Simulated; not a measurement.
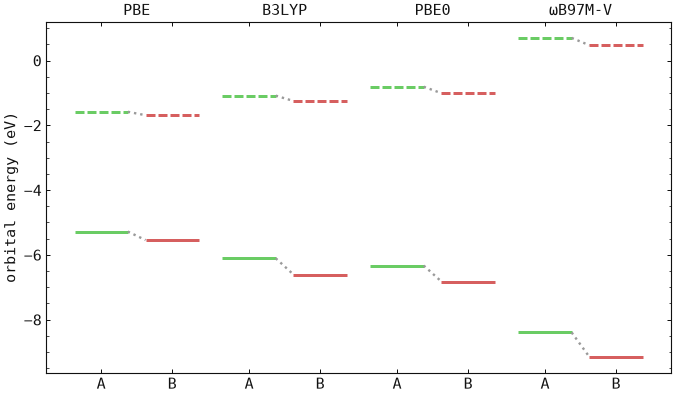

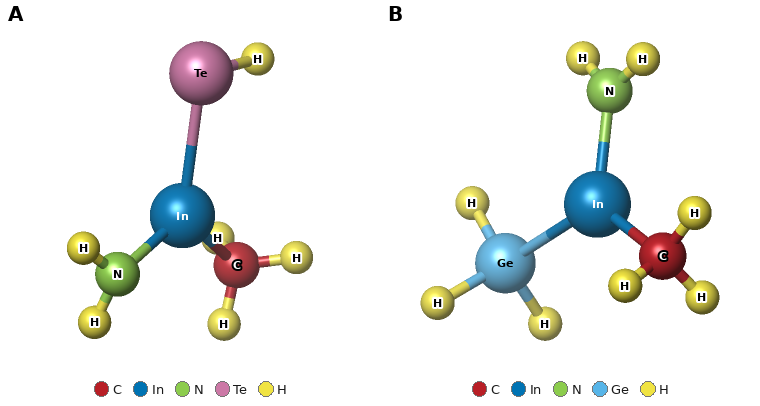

One change: A, CH₆InNTe (SMILES [CH3][In]([NH2])[TeH]), becomes B, CH₈GeInN (SMILES [CH3][In]([NH2])[GeH3]). TeH on In is replaced by GeH₃. HOMO (solid) and LUMO (dashed) computed in def2-TZVPP at PBE0-D4/def2-TZVP geometries, both minima by their frequencies, gas phase. Empty levels above zero depend strongly on the basis.

What does the change do to HOMO and LUMO?

Answer. PBE: the HOMO falls by 0.26 eV, the LUMO falls by 0.11 eV, and the separation goes from 3.70 to 3.86 eV. B3LYP: the HOMO falls by 0.50 eV, the LUMO falls by 0.17 eV, and the separation goes from 5.02 to 5.36 eV. PBE0: the HOMO falls by 0.49 eV, the LUMO falls by 0.20 eV, and the separation goes from 5.52 to 5.82 eV. ωB97M-V: the HOMO falls by 0.76 eV, the LUMO falls by 0.23 eV, and the separation goes from 9.09 to 9.62 eV.

Do the functionals agree on the effect?

Answer. They agree on the direction for both levels; the HOMO shift lies between −0.76 and −0.26 eV and the LUMO shift between −0.23 and −0.11 eV, while the separations themselves differ by up to 5.8 eV between functionals.

Note: core potentials past krypton; spin-orbit coupling is left out, and with In and Te it can shift these values.
